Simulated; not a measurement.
# Run report: CH$_{9}$BOSi, geometry relaxation (part 3 of 3)

Continued. System: CH$_{9}$BOSi. Method: RKS PBE0-D4/def2-TZVP. The geometry is a transition state displaced along its imaginary mode. The reaction was set up to form B1–Si7 and O2–H6 and to break B1–O2 and H6–Si7 (atoms counted from 1 in the order of the input); sticks are drawn by distance alone.

Geometry of the input (Å):
```
B  -0.6864  -0.0162  0.6805
O  0.4767  0.7372  1.1138
C  0.7802  1.8260  0.2939
H  -1.2211  -0.7280  1.5218
H  -1.4754  0.4978  -0.1095
H  0.4116  -0.5825  0.1634
Si -0.1848  -1.7360  -0.7494
H  1.7441  2.2371  0.6041
H  -0.0059  2.5764  0.4153
H  0.8467  1.5791  -0.7832
H  0.6605  -2.8354  -0.2342
H  -1.6019  -2.2007  -0.8071
H  0.2556  -1.3547  -2.1092
```

### Trajectory as extended XYZ, continued
```
13
Properties=species:S:1:pos:R:3:forces:R:3 step=42 energy=-11778.46038
B    -0.9521    0.5743    1.2524    0.0216   0.0021   0.0007
O     0.1766    1.2820    1.3837   -0.0092  -0.0098  -0.0093
C     0.8261    1.8744    0.2770   -0.0038   0.0035   0.0071
H    -1.4132    0.0929    2.2455   -0.0035   0.0043   0.0034
H    -1.4649    0.4480    0.1696   -0.0036   0.0027   0.0015
H     0.7390   -1.5277    0.0765   -0.0020  -0.0025  -0.0024
Si   -0.0410   -2.0739   -1.0645    0.0001   0.0008   0.0036
H     0.9288    2.9454    0.4621    0.0013  -0.0061  -0.0072
H     0.2630    1.7131   -0.6467    0.0025   0.0033   0.0022
H     1.8221    1.4379    0.1767   -0.0076   0.0003   0.0030
H     0.6623   -3.2633   -1.6100   -0.0005   0.0015   0.0001
H    -1.3945   -2.4643   -0.5989    0.0039   0.0010  -0.0037
H    -0.1521   -1.0389   -2.1233    0.0008  -0.0010   0.0012
13
Properties=species:S:1:pos:R:3:forces:R:3 step=44 energy=-11778.46088
B    -0.9712    0.5931    1.2889    0.0421   0.0079   0.0074
O     0.1731    1.2823    1.3849   -0.0324  -0.0190  -0.0169
C     0.8159    1.8311    0.2522    0.0168   0.0112  -0.0057
H    -1.4269    0.1482    2.3016   -0.0017   0.0062   0.0004
H    -1.5013    0.4457    0.2171   -0.0026   0.0042   0.0025
H     0.7317   -1.5324    0.1082   -0.0093  -0.0070  -0.0118
Si   -0.0176   -2.0472   -1.0682   -0.0013   0.0055   0.0052
H     0.9529    2.9031    0.4106   -0.0057  -0.0252  -0.0081
H     0.2294    1.6650   -0.6564    0.0111   0.0085   0.0128
H     1.7978    1.3644    0.1409   -0.0279   0.0083   0.0085
H     0.7016   -3.2199   -1.6289   -0.0031   0.0040   0.0018
H    -1.3833   -2.4512   -0.6504    0.0139   0.0038  -0.0059
H    -0.1020   -0.9823   -2.1006    0.0003  -0.0085   0.0098
13
Properties=species:S:1:pos:R:3:forces:R:3 step=47 energy=-11778.46116
B    -0.9795    0.6155    1.3194    0.0053  -0.0215  -0.0022
O     0.1727    1.2928    1.3866   -0.0031   0.0048   0.0044
C     0.8073    1.8139    0.2369    0.0009  -0.0022   0.0001
H    -1.4264    0.1958    2.3466   -0.0027   0.0066   0.0006
H    -1.5240    0.4516    0.2574   -0.0062   0.0037   0.0009
H     0.7121   -1.5671    0.1345   -0.0014   0.0000   0.0003
Si   -0.0030   -2.0464   -1.0766   -0.0009   0.0048   0.0030
H     0.9673    2.8838    0.3780    0.0012   0.0153   0.0036
H     0.2042    1.6481   -0.6599   -0.0061  -0.0032  -0.0067
H     1.7768    1.3266    0.1174    0.0120  -0.0052  -0.0021
H     0.7310   -3.2027   -1.6508    0.0004  -0.0021  -0.0014
H    -1.3798   -2.4597   -0.7107   -0.0014  -0.0019   0.0003
H    -0.0586   -0.9521   -2.0787    0.0019   0.0009  -0.0007
13
Properties=species:S:1:pos:R:3:forces:R:3 step=49 energy=-11778.46124
B    -0.9761    0.6113    1.3220   -0.0030   0.0050   0.0009
O     0.1740    1.2928    1.3844    0.0014  -0.0011  -0.0023
C     0.8064    1.8105    0.2316   -0.0027  -0.0001   0.0016
H    -1.4221    0.1989    2.3526    0.0022  -0.0022  -0.0023
H    -1.5236    0.4424    0.2620    0.0008  -0.0017   0.0014
H     0.6988   -1.5723    0.1485   -0.0010  -0.0010  -0.0014
Si   -0.0038   -2.0410   -1.0741   -0.0020   0.0006   0.0020
H     0.9641    2.8818    0.3686    0.0001   0.0006   0.0001
H     0.2022    1.6398   -0.6638   -0.0001  -0.0002  -0.0002
H     1.7771    1.3247    0.1126    0.0020   0.0000   0.0001
H     0.7351   -3.1935   -1.6503    0.0002   0.0003   0.0002
H    -1.3847   -2.4567   -0.7261    0.0012   0.0007  -0.0011
H    -0.0475   -0.9387   -2.0681    0.0009  -0.0009   0.0011
13
Properties=species:S:1:pos:R:3:forces:R:3 step=51 energy=-11778.46132
B    -0.9638    0.6036    1.3210    0.0027   0.0039   0.0003
O     0.1800    1.2960    1.3805    0.0030  -0.0027  -0.0069
C     0.8052    1.8191    0.2260   -0.0053   0.0004   0.0056
H    -1.4022    0.1864    2.3525   -0.0026  -0.0036   0.0043
H    -1.5132    0.4294    0.2630    0.0003   0.0019  -0.0016
H     0.6656   -1.5948    0.1760   -0.0002  -0.0002  -0.0006
Si   -0.0114   -2.0426   -1.0686   -0.0024  -0.0022   0.0001
H     0.9519    2.8921    0.3622    0.0015  -0.0034  -0.0032
H     0.2009    1.6413   -0.6680    0.0036   0.0013   0.0013
H     1.7807    1.3429    0.1060   -0.0042   0.0031  -0.0002
H     0.7350   -3.1906   -1.6440   -0.0006   0.0002   0.0007
H    -1.4020   -2.4560   -0.7584    0.0032   0.0018  -0.0007
H    -0.0268   -0.9267   -2.0481    0.0010  -0.0004   0.0008
13
Properties=species:S:1:pos:R:3:forces:R:3 step=53 energy=-11778.46138
B    -0.9509    0.5968    1.3188    0.0030  -0.0038   0.0013
O     0.1888    1.2959    1.3764    0.0025   0.0013  -0.0065
C     0.8023    1.8329    0.2220    0.0004  -0.0046   0.0082
H    -1.3794    0.1667    2.3493   -0.0022  -0.0004   0.0041
H    -1.5064    0.4285    0.2631   -0.0027   0.0029  -0.0034
H     0.6357   -1.6238    0.2018   -0.0055  -0.0028  -0.0107
Si   -0.0176   -2.0504   -1.0636   -0.0082   0.0081   0.0064
H     0.9408    2.9060    0.3646    0.0008   0.0033   0.0001
H     0.1945    1.6562   -0.6697   -0.0011  -0.0007  -0.0028
H     1.7811    1.3662    0.0930   -0.0021   0.0016  -0.0016
H     0.7298   -3.1999   -1.6348   -0.0005  -0.0008   0.0000
H    -1.4200   -2.4521   -0.7901    0.0140   0.0045  -0.0024
H     0.0012   -0.9231   -2.0308    0.0016  -0.0086   0.0073
13
Properties=species:S:1:pos:R:3:forces:R:3 step=56 energy=-11778.46148
B    -0.9416    0.5867    1.3154   -0.0132   0.0196   0.0044
O     0.1981    1.2863    1.3704    0.0056  -0.0030  -0.0077
C     0.7983    1.8407    0.2173    0.0005  -0.0028   0.0052
H    -1.3604    0.1443    2.3451    0.0062  -0.0059  -0.0049
H    -1.5103    0.4364    0.2638    0.0055  -0.0071   0.0012
H     0.6167   -1.6389    0.2209   -0.0044  -0.0027  -0.0084
Si   -0.0191   -2.0527   -1.0574   -0.0075   0.0083   0.0034
H     0.9342    2.9126    0.3724   -0.0004  -0.0038   0.0001
H     0.1826    1.6732   -0.6709    0.0002   0.0005   0.0014
H     1.7777    1.3796    0.0726   -0.0046   0.0023   0.0001
H     0.7223   -3.2108   -1.6188   -0.0007   0.0005   0.0007
H    -1.4317   -2.4351   -0.8107    0.0118   0.0031  -0.0024
H     0.0332   -0.9225   -2.0201    0.0008  -0.0089   0.0068
13
Properties=species:S:1:pos:R:3:forces:R:3 step=58 energy=-11778.46160
B    -0.9302    0.5767    1.3123   -0.0038  -0.0049  -0.0022
O     0.2095    1.2766    1.3635    0.0027   0.0067  -0.0108
C     0.7927    1.8517    0.2116   -0.0009  -0.0021   0.0033
H    -1.3328    0.1136    2.3397    0.0027   0.0039  -0.0094
H    -1.5116    0.4414    0.2651    0.0043  -0.0002   0.0107
H     0.5885   -1.6560    0.2446   -0.0020  -0.0009  -0.0025
Si   -0.0219   -2.0555   -1.0501   -0.0064   0.0045  -0.0034
H     0.9273    2.9215    0.3824    0.0006  -0.0079  -0.0009
H     0.1657    1.6968   -0.6711    0.0028   0.0005   0.0076
H     1.7714    1.3961    0.0463   -0.0075   0.0043   0.0019
H     0.7125   -3.2260   -1.5951   -0.0020   0.0024   0.0009
H    -1.4470   -2.4122   -0.8405    0.0098   0.0019  -0.0023
H     0.0759   -0.9247   -2.0086   -0.0002  -0.0084   0.0072
13
Properties=species:S:1:pos:R:3:forces:R:3 step=60 energy=-11778.46169
B    -0.9100    0.5621    1.3091   -0.0026  -0.0115  -0.0062
O     0.2239    1.2717    1.3559    0.0056   0.0116  -0.0171
C     0.7857    1.8699    0.2049   -0.0030  -0.0076   0.0062
H    -1.2941    0.0784    2.3340    0.0010   0.0061  -0.0081
H    -1.5045    0.4382    0.2678    0.0035   0.0019   0.0127
H     0.5405   -1.6844    0.2778   -0.0044  -0.0018  -0.0070
Si   -0.0291   -2.0619   -1.0421   -0.0141   0.0080  -0.0069
H     0.9142    2.9378    0.3910    0.0025  -0.0059  -0.0007
H     0.1470    1.7242   -0.6711    0.0043  -0.0006   0.0099
H     1.7655    1.4247    0.0181   -0.0102   0.0068   0.0027
H     0.7001   -3.2450   -1.5669   -0.0043   0.0050   0.0012
H    -1.4694   -2.3883   -0.8895    0.0246   0.0048  -0.0034
H     0.1302   -0.9274   -1.9890   -0.0025  -0.0170   0.0166
13
Properties=species:S:1:pos:R:3:forces:R:3 step=63 energy=-11778.46182
B    -0.8936    0.5510    1.3046   -0.0165   0.0279   0.0093
O     0.2330    1.2723    1.3501    0.0074  -0.0031  -0.0144
C     0.7821    1.8844    0.2004   -0.0016  -0.0091   0.0096
H    -1.2697    0.0604    2.3290    0.0082  -0.0081  -0.0055
H    -1.4960    0.4330    0.2677    0.0066  -0.0097  -0.0019
H     0.5042   -1.7140    0.3030   -0.0054  -0.0042  -0.0114
Si   -0.0359   -2.0689   -1.0359   -0.0109   0.0115   0.0028
H     0.9044    2.9515    0.3947    0.0004  -0.0021  -0.0002
H     0.1381    1.7411   -0.6718    0.0015   0.0002   0.0020
H     1.7637    1.4483    0.0028   -0.0055   0.0042   0.0003
H     0.6926   -3.2536   -1.5572   -0.0001   0.0010   0.0004
H    -1.4828   -2.3806   -0.9238    0.0174   0.0036  -0.0017
H     0.1599   -0.9248   -1.9635   -0.0016  -0.0120   0.0108
13
Properties=species:S:1:pos:R:3:forces:R:3 step=65 energy=-11778.46204
B    -0.8701    0.5376    1.2977    0.0090   0.0061   0.0072
O     0.2498    1.2701    1.3377   -0.0016  -0.0020  -0.0097
C     0.7751    1.9065    0.1901    0.0015  -0.0048   0.0111
H    -1.2242    0.0249    2.3190    0.0023   0.0018  -0.0026
H    -1.4845    0.4262    0.2674   -0.0032  -0.0001  -0.0045
H     0.4391   -1.7694    0.3500   -0.0137  -0.0075  -0.0343
Si   -0.0463   -2.0787   -1.0223   -0.0117   0.0254   0.0186
H     0.8918    2.9711    0.4011   -0.0015  -0.0029  -0.0005
H     0.1182    1.7729   -0.6739   -0.0011  -0.0008  -0.0022
H     1.7570    1.4826   -0.0310   -0.0058   0.0022   0.0011
H     0.6828   -3.2638   -1.5412    0.0024  -0.0034  -0.0009
H    -1.5030   -2.3645   -0.9846    0.0288   0.0075  -0.0010
H     0.2143   -0.9153   -1.9102   -0.0052  -0.0216   0.0177
13
Properties=species:S:1:pos:R:3:forces:R:3 step=67 energy=-11778.46230
B    -0.8568    0.5314    1.3018   -0.0033   0.0002  -0.0067
O     0.2634    1.2637    1.3292    0.0021   0.0004  -0.0057
C     0.7683    1.9116    0.1793   -0.0007  -0.0018  -0.0015
H    -1.1939    0.0103    2.3244    0.0000   0.0004  -0.0008
H    -1.4882    0.4286    0.2801    0.0032  -0.0002   0.0085
H     0.3899   -1.8021    0.3779   -0.0065  -0.0002  -0.0116
Si   -0.0486   -2.0792   -1.0154   -0.0053   0.0050  -0.0007
H     0.8826    2.9751    0.3968    0.0006  -0.0010  -0.0006
H     0.0994    1.7816   -0.6763    0.0028  -0.0006   0.0052
H     1.7489    1.4945   -0.0599   -0.0049   0.0025   0.0018
H     0.6824   -3.2662   -1.5283   -0.0014   0.0002   0.0006
H    -1.5091   -2.3434   -1.0372    0.0177   0.0055   0.0005
H     0.2619   -0.9059   -1.8725   -0.0043  -0.0105   0.0111
13
Properties=species:S:1:pos:R:3:forces:R:3 step=69 energy=-11778.46241
B    -0.8471    0.5270    1.3061   -0.0134   0.0161   0.0014
O     0.2727    1.2603    1.3240    0.0039  -0.0020  -0.0093
C     0.7634    1.9150    0.1716    0.0002  -0.0063   0.0004
H    -1.1738    0.0037    2.3311    0.0052  -0.0043  -0.0047
H    -1.4913    0.4298    0.2919    0.0074  -0.0056   0.0051
H     0.3540   -1.8237    0.3951   -0.0033  -0.0051  -0.0166
Si   -0.0489   -2.0812   -1.0129   -0.0147   0.0183   0.0088
H     0.8750    2.9782    0.3920    0.0002  -0.0012   0.0002
H     0.0867    1.7851   -0.6778    0.0029  -0.0001   0.0051
H     1.7435    1.5033   -0.0786   -0.0063   0.0033   0.0016
H     0.6820   -3.2703   -1.5205   -0.0002   0.0010   0.0004
H    -1.5115   -2.3270   -1.0757    0.0193   0.0011  -0.0010
H     0.2954   -0.9002   -1.8464   -0.0011  -0.0151   0.0086
13
Properties=species:S:1:pos:R:3:forces:R:3 step=72 energy=-11778.46258
B    -0.8325    0.5227    1.3143    0.0010  -0.0068  -0.0032
O     0.2882    1.2550    1.3148   -0.0027   0.0051  -0.0146
C     0.7543    1.9202    0.1579   -0.0006  -0.0092   0.0006
H    -1.1370   -0.0100    2.3416    0.0000   0.0051  -0.0069
H    -1.4956    0.4303    0.3117    0.0056   0.0023   0.0118
H     0.2928   -1.8635    0.4240   -0.0081  -0.0014  -0.0238
Si   -0.0509   -2.0817   -1.0065   -0.0134   0.0136   0.0023
H     0.8635    2.9826    0.3834    0.0011  -0.0002   0.0003
H     0.0631    1.7918   -0.6801    0.0061  -0.0002   0.0089
H     1.7323    1.5160   -0.1126   -0.0105   0.0042   0.0030
H     0.6797   -3.2744   -1.5062   -0.0020   0.0010   0.0004
H    -1.5140   -2.2974   -1.1430    0.0327   0.0073   0.0035
H     0.3562   -0.8917   -1.7992   -0.0093  -0.0209   0.0177
13
Properties=species:S:1:pos:R:3:forces:R:3 step=74 energy=-11778.46271
B    -0.8281    0.5211    1.3157   -0.0001   0.0049   0.0033
O     0.2912    1.2556    1.3125   -0.0005  -0.0008  -0.0023
C     0.7518    1.9227    0.1550   -0.0005  -0.0019   0.0039
H    -1.1289   -0.0113    2.3438    0.0017  -0.0015   0.0004
H    -1.4949    0.4291    0.3164   -0.0005  -0.0014  -0.0028
H     0.2778   -1.8754    0.4289   -0.0009  -0.0028  -0.0071
Si   -0.0509   -2.0837   -1.0056   -0.0053   0.0089   0.0060
H     0.8605    2.9850    0.3812   -0.0003   0.0001   0.0000
H     0.0578    1.7941   -0.6801   -0.0010   0.0006  -0.0019
H     1.7290    1.5203   -0.1196    0.0009  -0.0001  -0.0009
H     0.6774   -3.2776   -1.5054    0.0011  -0.0007  -0.0003
H    -1.5124   -2.2887   -1.1581    0.0051  -0.0001  -0.0004
H     0.3698   -0.8911   -1.7847    0.0002  -0.0053   0.0021
13
Properties=species:S:1:pos:R:3:forces:R:3 step=76 energy=-11778.46271 accepted=F
B    -0.8065    0.5147    1.3265    0.0131  -0.0016   0.0020
O     0.3107    1.2519    1.2987   -0.0045  -0.0019   0.0039
C     0.7377    1.9320    0.1359    0.0015   0.0021   0.0033
H    -1.0783   -0.0264    2.3580    0.0001   0.0023   0.0021
H    -1.4980    0.4264    0.3441   -0.0070   0.0022  -0.0069
H     0.1915   -1.9393    0.4637   -0.0101   0.0000  -0.0418
Si   -0.0525   -2.0872   -0.9968   -0.0128   0.0268   0.0115
H     0.8455    2.9930    0.3688   -0.0015  -0.0009   0.0001
H     0.0234    1.8064   -0.6824   -0.0024  -0.0003  -0.0040
H     1.7100    1.5387   -0.1671    0.0004  -0.0020  -0.0004
H     0.6695   -3.2868   -1.4919    0.0003  -0.0019  -0.0015
H    -1.5085   -2.2399   -1.2498    0.0403   0.0077   0.0086
H     0.4556   -0.8834   -1.7077   -0.0173  -0.0325   0.0230
13
Properties=species:S:1:pos:R:3:forces:R:3 step=78 energy=-11778.46285
B    -0.8082    0.5152    1.3261    0.0052   0.0022   0.0009
O     0.3091    1.2522    1.2998   -0.0016  -0.0026   0.0040
C     0.7385    1.9310    0.1373    0.0009   0.0022   0.0014
H    -1.0823   -0.0246    2.3576    0.0006  -0.0002   0.0022
H    -1.4986    0.4272    0.3426   -0.0037   0.0003  -0.0046
H     0.1979   -1.9344    0.4599   -0.0039  -0.0002  -0.0160
Si   -0.0518   -2.0871   -0.9977   -0.0050   0.0113   0.0058
H     0.8470    2.9921    0.3696   -0.0010  -0.0005  -0.0001
H     0.0254    1.8056   -0.6821   -0.0020  -0.0001  -0.0031
H     1.7108    1.5364   -0.1640    0.0013  -0.0015  -0.0007
H     0.6699   -3.2867   -1.4934    0.0009  -0.0013  -0.0010
H    -1.5073   -2.2422   -1.2429    0.0141   0.0028   0.0027
H     0.4497   -0.8847   -1.7126   -0.0059  -0.0124   0.0084
13
Properties=species:S:1:pos:R:3:forces:R:3 step=81 energy=-11778.46288
B    -0.8057    0.5146    1.3287   -0.0036   0.0048   0.0015
O     0.3121    1.2507    1.2979    0.0011  -0.0016  -0.0008
C     0.7361    1.9307    0.1341    0.0003  -0.0003  -0.0013
H    -1.0753   -0.0255    2.3614    0.0010  -0.0016  -0.0011
H    -1.5015    0.4290    0.3485    0.0016  -0.0017   0.0005
H     0.1848   -1.9414    0.4627   -0.0001   0.0010   0.0024
Si   -0.0509   -2.0866   -0.9970    0.0009  -0.0037  -0.0015
H     0.8457    2.9914    0.3670    0.0000  -0.0001   0.0000
H     0.0192    1.8062   -0.6823    0.0005  -0.0001   0.0010
H     1.7071    1.5361   -0.1722   -0.0008   0.0005   0.0003
H     0.6701   -3.2874   -1.4910    0.0003   0.0003  -0.0001
H    -1.5039   -2.2338   -1.2568   -0.0015   0.0006  -0.0002
H     0.4624   -0.8841   -1.7010    0.0005   0.0018  -0.0006
13
Properties=species:S:1:pos:R:3:forces:R:3 step=83 energy=-11778.46289
B    -0.8010    0.5141    1.3328   -0.0008  -0.0014  -0.0012
O     0.3172    1.2491    1.2945    0.0000   0.0005  -0.0019
C     0.7323    1.9316    0.1289   -0.0003  -0.0015  -0.0016
H    -1.0626   -0.0282    2.3665   -0.0003   0.0008  -0.0012
H    -1.5042    0.4301    0.3576    0.0014   0.0006   0.0028
H     0.1616   -1.9553    0.4693   -0.0002  -0.0001  -0.0011
Si   -0.0503   -2.0872   -0.9954   -0.0012   0.0005  -0.0003
H     0.8434    2.9919    0.3632    0.0003   0.0000  -0.0001
H     0.0091    1.8088   -0.6823    0.0016  -0.0001   0.0023
H     1.7009    1.5379   -0.1857   -0.0019   0.0010   0.0009
H     0.6698   -3.2894   -1.4874   -0.0004   0.0006   0.0003
H    -1.5000   -2.2205   -1.2810    0.0023   0.0000   0.0003
H     0.4839   -0.8828   -1.6810   -0.0006  -0.0011   0.0007
```

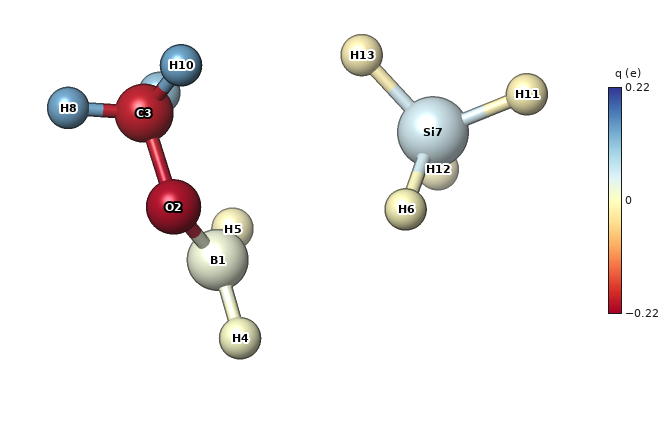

Mulliken charges, as the colour of each atom (ball-and-stick view, seen at a tilt; atoms are numbered from 1 in the order of the input). By element: B +0.02, O −0.21, C −0.20, H −0.02 to +0.14 and Si +0.06 e.

### Key numbers

```json
{"quantity": "outcome", "value": "converged"}
{"quantity": "total energy", "value": "−11778.4629 eV"}
{"quantity": "mean-field energy", "value": "−11778.2982 eV"}
{"quantity": "dispersion energy", "value": "−0.1647 eV"}
{"quantity": "SCF solution under orbital rotations", "value": "stable"}
{"quantity": "largest force (length of the vector) at the end", "value": "0.003 eV/Å"}
{"quantity": "dipole moment", "value": "1.60 D"}
{"quantity": "wall time", "value": "3.2 min (CPU time 12 min)"}
{"quantity": "peak memory", "value": "0.44 GiB"}
```
